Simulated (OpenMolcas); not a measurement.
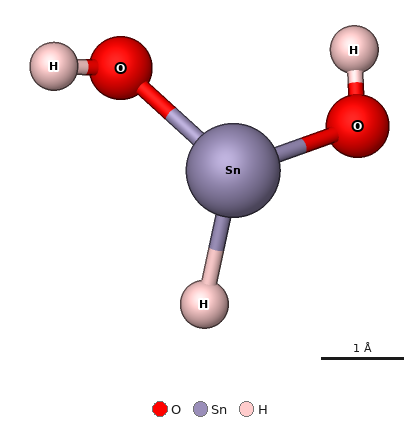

**Figure 1.** The input geometry (ball-and-stick view, seen at a tilt). Sticks mark near contacts. Bond lengths as drawn: H–O 0.96 Å, H–Sn 1.75 Å and O–Sn 1.96 to 1.98 Å.

Single-point calculation of SnH₃O₂ (part 1 of 3)

System: SnH₃O₂, multiplicity 2, SMILES [OH][SnH][OH].
Method: HF/ANO-R0, ROHF, sfX2C (OpenMolcas 26.06).

The geometry comes from this level: PBE0-D4/def2-TZVP.

### Input
```
>>> EXPORT MOLCAS_PRINT=2

&GATEWAY
 COORD
 input.xyz
 BASIS
 ANO-R0
 GROUP
 NoSym

&SEWARD

&SCF
 UHF
 SPIN
 2
 PRORBITALS
 0

&RASSCF
 FILEORB
 $Project.UnaOrb
 SPIN
 2
 NACTEL
 1 0 0
 INACTIVE
 34
 RAS2
 1
 OUTORBITALS
 Canonical
 ORBLISTING
 Nothing
```

### File input.xyz
```
6

O     -1.248300    -0.684700    -0.233400
Sn     0.417000     0.302500    -0.639600
O      1.413900    -0.038300     1.016700
H     -1.852000    -0.783400    -0.973600
H      0.128600     2.026100    -0.624300
H      1.182700    -0.886000     1.408100
```

Run on 1 thread of Arm Neoverse V1, 24 GiB of memory available, shared host.

Command:
```bash
export MOLCAS_MEM=1860
pymolcas step1.inp > step1.log
```

### Output
```
--- Start Module: gateway ---

                                              &GATEWAY

                       available to each process: 1.9 GB of memory, 1 thread

++    Symmetry information:
      ---------------------

                    Character Table for C1

                             E
                    a        1  x, y, xy, Rz, z, xz, Ry, yz, Rx, I
--

++    Basis set information:
      ----------------------

      Basis set label: O.ANO-R...2S1P.

      Electronic valence basis set:
      ------------------
      Associated Effective Charge   8.000000 au
      Associated Actual Charge      8.000000 au
      Nuclear Model: Finite nucleus - Gaussian distribution
        Gaussian exponent, Xi/bohr**(-2):  5.86314E+08

      Shell  nPrim  nBasis  Cartesian Spherical Contaminant
         s      13       2        X
         p       8       1        X

      Basis set label: SN.ANO-R...5S4P2D.

      Electronic valence basis set:
      ------------------
      Associated Effective Charge  50.000000 au
      Associated Actual Charge     50.000000 au
      Nuclear Model: Finite nucleus - Gaussian distribution
        Gaussian exponent, Xi/bohr**(-2):  1.90677E+08

      Shell  nPrim  nBasis  Cartesian Spherical Contaminant
         s      23       5        X
         p      18       4        X
         d      12       2                 X

      Basis set label: O.ANO-R...2S1P.

      Electronic valence basis set:
      ------------------
      Associated Effective Charge   8.000000 au
      Associated Actual Charge      8.000000 au
      Nuclear Model: Finite nucleus - Gaussian distribution
        Gaussian exponent, Xi/bohr**(-2):  5.86314E+08

      Shell  nPrim  nBasis  Cartesian Spherical Contaminant
         s      13       2        X
         p       8       1        X

      Basis set label: H.ANO-R...1S.

      Electronic valence basis set:
      ------------------
      Associated Effective Charge   1.000000 au
      Associated Actual Charge      1.000000 au
      Nuclear Model: Finite nucleus - Gaussian distribution
        Gaussian exponent, Xi/bohr**(-2):  2.12482E+09

      Shell  nPrim  nBasis  Cartesian Spherical Contaminant
         s       7       1        X
--

++    Molecular structure info:
      -------------------------

                    ************************************************
                    **** Cartesian Coordinates / bohr, angstrom ****
                    ************************************************

     Center  Label                x              y              z                     x              y              z
        1      O1              -2.358945      -1.293895      -0.441062             -1.248300      -0.684700      -0.233400
        2      SN2              0.788016       0.571642      -1.208669              0.417000       0.302500      -0.639600
        3      O3               2.671884      -0.072377       1.921285              1.413900      -0.038300       1.016700
        4      H4              -3.499773      -1.480411      -1.839837             -1.852000      -0.783400      -0.973600
        5      H5               0.243019       3.828774      -1.179756              0.128600       2.026100      -0.624300
        6      H6               2.234979      -1.674297       2.660923              1.182700      -0.886000       1.408100

                    ***************************************
                    *    InterNuclear Distances / bohr    *
                    ***************************************

               1 O1            2 SN2           3 O3            4 H4            5 H5            6 H6
    1 O1       0.000000
    2 SN2      3.738023        0.000000
    3 O3       5.690521        3.709491        0.000000
    4 H4       1.814621        4.795251        7.363284        0.000000
    5 H5       5.792895        3.302539        5.543899        6.529291        0.000000
    6 H6       5.556182        4.702307        1.817719        7.292586        7.000180        0.000000

                    *******************************************
                    *    InterNuclear Distances / angstrom    *
                    *******************************************

               1 O1            2 SN2           3 O3            4 H4            5 H5            6 H6
    1 O1       0.000000
    2 SN2      1.978076        0.000000
    3 O3       3.011294        1.962978        0.000000
    4 H4       0.960256        2.537537        3.896482        0.000000
    5 H5       3.065468        1.747629        2.933705        3.455152        0.000000
    6 H6       2.940205        2.488354        0.961895        3.859071        3.704336        0.000000
--

            Nuclear Potential Energy            276.87986913 au

--- Stop Module: gateway /rc=_RC_ALL_IS_WELL_ ---

--- Start Module: seward ---

                                              &SEWARD

                       available to each process: 1.9 GB of memory, 1 thread

               SEWARD will generate:
                  Multipole Moment integrals up to order  2
                  Kinetic Energy integrals
                  Nuclear Attraction integrals (finite nuclei - Gaussian type)
                  One-Electron Hamiltonian integrals
                  Velocity integrals
                  Relativistic X2C integrals
                  Orbital angular momentum around (  0.6356   0.3058  -0.7850 )
                  Velocity quadrupole around (  0.6356   0.3058  -0.7850 )
                  Atomic mean-field integrals
                  Two-Electron Repulsion integrals

                   Integrals are discarded if absolute value <: 1.00E-14
                   Integral cutoff threshold is set to       <: 1.00E-16

            Nuclear Potential Energy            276.87986913 au

      Basis set specifications :
      Symmetry species         a
      Basis functions           40

 ###############################################################################
 ###    WARNING: RunFile label nBas                                          ###
 ###    was used       51 times                                              ###
 ###############################################################################
--- Stop Module: seward /rc=_RC_ALL_IS_WELL_ ---
--- Module seward spent 3 seconds ---

--- Start Module: scf ---

                                                &SCF

                       available to each process: 1.9 GB of memory, 1 thread

++    Input section:
      --------------

      Header of the integral files:

      Cartesian coordinates in angstrom:
      -----------------------------------------------------
      No.  Label        X            Y            Z
      -----------------------------------------------------
       1   O1        -1.24830000  -0.68470000  -0.23340000
       2   SN2        0.41700000   0.30250000  -0.63960000
       3   O3         1.41390000  -0.03830000   1.01670000
       4   H4        -1.85200000  -0.78340000  -0.97360000
       5   H5         0.12860000   2.02610000  -0.62430000
       6   H6         1.18270000  -0.88600000   1.40810000
      -----------------------------------------------------
      Nuclear repulsion energy =  276.87986913
--

++    Orbital specifications:
      -----------------------

      Symmetry species               1
                                     a
      Frozen orbitals                0
      Occupied orbitals alpha       35
      Occupied orbitals beta        34
      Secondary orbitals alpha       5
      Secondary orbitals beta        6
      Deleted orbitals               0
      Total number of orbitals      40
      Number of basis functions     40
--

      Molecular charge                           0.000

++    Optimization specifications:
      ----------------------------

      SCF Algorithm: Conventional USCF
      D(i)-D(i-1) density differences are used
      Number of density matrices in core                 5
      Maximum number of NDDO SCF iterations            400
      Maximum number of HF SCF iterations              400
      Threshold for SCF energy change             1.00E-09
      Threshold for density matrix                1.00E-04
      Threshold for Fock matrix                   1.50E-04
      Threshold for linear dependence             1.00E-09
      Threshold at which DIIS is turned on        1.50E-01
      Maximum depth in the DIIS procedure                5
      Maximum depth in the BFGS Hessian update          30
      Threshold at which QNR/C2DIIS is turned on  7.50E-02
      Threshold for Norm(delta) (QNR/C2DIIS)      1.00E-03
      All orbitals punched on: UHFORB
--

      Input vectors read from INPORB
      Orbital file label: *Guess orbitals

++ Convergence information
                               UHF SCF        iterations: Energy and convergence statistics

Iter     Tot. SCF        One-elec.       Two-elec.     Energy      Max Dij or  Max Fij      DNorm      TNorm      AccCon     Time
         Energy          Energy          Energy        Change      Delta Norm                                                in Sec.

 The total and one-electron energies are shifted by a value of      6000. a.u.

   1  -323.966960567 -3252.169006833  2651.322177133   0.00E+00    7.39E-01*   2.15E-01*    1.18E+01   5.58E+02   None         0.
   2  -324.156313027 -3250.192134543  2649.155952382  -1.89E-01*   2.01E-01*   1.55E-01*    6.30E+00   5.59E+02   EDIIS        0.
   3  -324.750472942 -3251.919677538  2650.289335463  -5.94E-01*   1.94E-01*   6.05E-02*    1.89E+00   5.58E+02   EDIIS        0.
   4  -324.782568808 -3250.655136711  2648.992698769  -3.21E-02*   1.47E-01*   3.25E-02*    1.03E+00   5.58E+02   EDIIS        0.
   5  -324.793995063 -3251.082445781  2649.408581585  -1.14E-02*   4.77E-02*   1.44E-02*    6.20E-01   5.58E+02   c2DIIS       0.
   6  -324.798708434 -3250.854221692  2649.175644124  -4.71E-03*   7.03E-02*   8.01E-03*    2.05E-01   5.58E+02   QNRc2DIIS    0.
   7  -324.799778733 -3250.859579371  2649.179931504  -1.07E-03*   1.73E-01*   5.19E-03*    1.22E-01   5.58E+02   QNRc2DIIS    0.
   8  -324.800823462 -3250.880491631  2649.199799035  -1.04E-03*   2.95E-02*   3.37E-03*    3.00E-01   5.58E+02   QNRc2DIIS    0.
   9  -324.801011274 -3250.912987328  2649.232106921  -1.88E-04*   9.19E-02*   1.93E-03*    5.10E-02   5.58E+02   QNRc2DIIS    0.
  10  -324.801346412 -3250.976480815  2649.295265269  -3.35E-04*   7.42E-02*   1.54E-03*    1.59E-01   5.58E+02   QNRc2DIIS    0.
  11  -324.801491863 -3250.996198402  2649.314837406  -1.45E-04*   6.55E-02*   1.62E-03*    1.23E-01   5.58E+02   QNRc2DIIS    0.
  12  -324.801570855 -3251.014054211  2649.332614222  -7.90E-05*   3.82E-02*   1.85E-03*    1.09E-01   5.58E+02   QNRc2DIIS    0.
  13  -324.801605174 -3251.024536788  2649.343062480  -3.43E-05*   9.14E-02*   1.93E-03*    6.30E-02   5.58E+02   QNRc2DIIS    0.
  14  -324.801836734 -3251.049729991  2649.368024123  -2.32E-04*   5.03E-02*   1.12E-03*    1.59E-01   5.58E+02   QNRc2DIIS    0.
  15  -324.801872720 -3251.062180694  2649.380438841  -3.60E-05*   1.61E-02*   1.08E-03*    8.34E-02   5.58E+02   QNRc2DIIS    0.
  16  -324.801891477 -3251.070683241  2649.388922630  -1.88E-05*   1.62E-02*   6.15E-04*    2.86E-02   5.58E+02   QNRc2DIIS    0.
  17  -324.801900452 -3251.076494875  2649.394725290  -8.97E-06*   3.00E-03*   2.42E-04*    2.80E-02   5.58E+02   QNRc2DIIS    0.
  18  -324.801901434 -3251.077843691  2649.396073123  -9.83E-07*   5.09E-03*   1.59E-04*    5.23E-03   5.58E+02   QNRc2DIIS    0.
  19  -324.801902698 -3251.076224334  2649.394452502  -1.26E-06*   2.04E-03*   9.89E-05     9.16E-03   5.58E+02   QNRc2DIIS    0.
  20  -324.801903007 -3251.074906335  2649.393134194  -3.09E-07*   2.01E-03*   7.60E-05     3.64E-03   5.58E+02   QNRc2DIIS    0.
  21  -324.801903190 -3251.073902482  2649.392130158  -1.84E-07*   5.26E-04    2.08E-05     3.81E-03   5.58E+02   QNRc2DIIS    0.
  22  -324.801903209 -3251.074058952  2649.392286609  -1.85E-08*   2.37E-04    1.27E-05     1.12E-03   5.58E+02   QNRc2DIIS    0.
  23  -324.801903214 -3251.074185695  2649.392413348  -4.71E-09*   1.81E-04    7.10E-06     4.73E-04   5.58E+02   QNRc2DIIS    0.
  24  -324.801903215 -3251.074267620  2649.392495271  -1.61E-09*   7.13E-05    2.49E-06     3.26E-04   5.58E+02   QNRc2DIIS    0.
  25  -324.801903216 -3251.074300352  2649.392528003  -3.21E-10    1.49E-05    1.45E-06     1.21E-04   5.58E+02   QNRc2DIIS    0.

       Convergence after  25 Iterations
--

 *****************************************************************************************************************************
 *                                             SCF/KS-DFT Program, Final results                                             *
 *                                                       Final Results                                                       *
 *****************************************************************************************************************************

::    Total SCF energy                              -6324.8019032155
      One-electron energy                           -9251.0743003523
      Two-electron energy                            2649.3925280033
      Nuclear repulsion energy                        276.8798691335
      Kinetic energy (interpolated)                  7223.5231556524
      Virial theorem                                    0.8755840837
      Total spin, S(S+1)                                0.8368895644
      Total spin, S                                     0.5425399582
      Max non-diagonal density matrix element           0.0000084832
      Max non-diagonal Fock matrix element              0.0000010927

      No orbitals printed

++    Static properties:
      ------------------

      LoProp Charges per center

                   O1       SN2      O3       H4       H5       H6
      Nuclear      8.0000  50.0000   8.0000   1.0000   1.0000   1.0000
      Electronic  -8.3704 -49.4538  -8.4341  -0.7214  -1.2599  -0.7604

      Total       -0.3704   0.5462  -0.4341   0.2786  -0.2599   0.2396
--

      No orbitals printed

++    Molecular charges:
      ------------------

      Mulliken charges per centre
      ---------------------------

                            O1                      SN2                     O3                      H4                      H5                      H6
                     alpha        beta       alpha        beta       alpha        beta       alpha        beta       alpha        beta       alpha        beta
      Total        4.4802      3.9854     24.8098     24.4981      4.3313      4.1914      0.3038      0.3443      0.7204      0.6285      0.3545      0.3524
      Total              8.4656                 49.3079                  8.5227                  0.6482                  1.3489                  0.7068

      Charge           -0.4656                  0.6921                 -0.5227                  0.3518                 -0.3489                  0.2932

      Total electronic charge=   69.000000

      Total            charge=   -0.000000
--

++    Static properties:
      ------------------

      LoProp Charges per center

                   O1       SN2      O3       H4       H5       H6
      Nuclear      8.0000  50.0000   8.0000   1.0000   1.0000   1.0000
      Electronic  -8.3704 -49.4538  -8.4341  -0.7214  -1.2599  -0.7604

      Total       -0.3704   0.5462  -0.4341   0.2786  -0.2599   0.2396
--
```

Timing: the OpenMolcas run behind this (6 atoms in its input) needed 6.6 s on one thread of Arm Neoverse V1. The machine was shared with other jobs, which can slow a run.
